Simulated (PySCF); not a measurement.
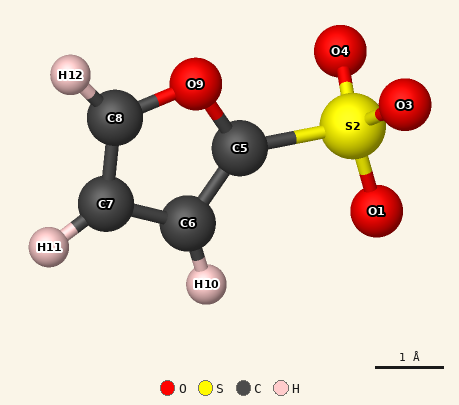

C4H3O4S (charge −1), before the relaxation. A ball-and-stick model, seen at a tilt.

The start comes from GFN2-xTB.

Level of theory: PBE0-D3(BJ)/def2-SVP geometry optimisation, gas phase (PySCF 2.14.0, density-fitted response routines).

```xyz
12

O     2.3465   -1.5350    0.1122
S     2.1335   -0.0928    0.1241
O     2.4703    0.5589    1.3832
O     2.6094    0.5983   -1.0675
C     0.3180    0.0470    0.0215
C    -0.6321   -0.9238   -0.0766
C    -1.8816   -0.2559   -0.1265
C    -1.5895    1.0719   -0.0563
O    -0.2590    1.2577    0.0332
H    -0.4451   -1.9766   -0.1097
H    -2.8571   -0.6972   -0.2016
H    -2.2120    1.9468   -0.0621
```

What does the optimiser find from here?

Answer. The energy falls by 1.30 kcal/mol in 5 geometry steps. The atom that moves furthest after the best rigid fit is H10 (0.044 Å). By element the largest moves are H 0.044 Å, O 0.036 Å, C 0.017 Å, S 0.009 Å. Some distances before and after: S2–C5 1.824 → 1.803 Å, O1–S2 1.458 → 1.475 Å, C6–H10 1.070 → 1.086 Å, S2–O3 1.457 → 1.473 Å. Cost: 55 s on 1 thread of Arm Neoverse V2, on a shared host.

Final geometry:

```xyz
12

O     2.3161   -1.5510    0.1020
S     2.1261   -0.0883    0.1218
O     2.4508    0.5688    1.3993
O     2.6098    0.6205   -1.0753
C     0.3307    0.0378    0.0152
C    -0.6238   -0.9359   -0.0752
C    -1.8824   -0.2580   -0.1242
C    -1.5873    1.0731   -0.0581
O    -0.2550    1.2556    0.0258
H    -0.4099   -2.0007   -0.1001
H    -2.8768   -0.6963   -0.1977
H    -2.1970    1.9737   -0.0594
```

Limits of the set-up: the basis has no diffuse functions, which an anion needs.
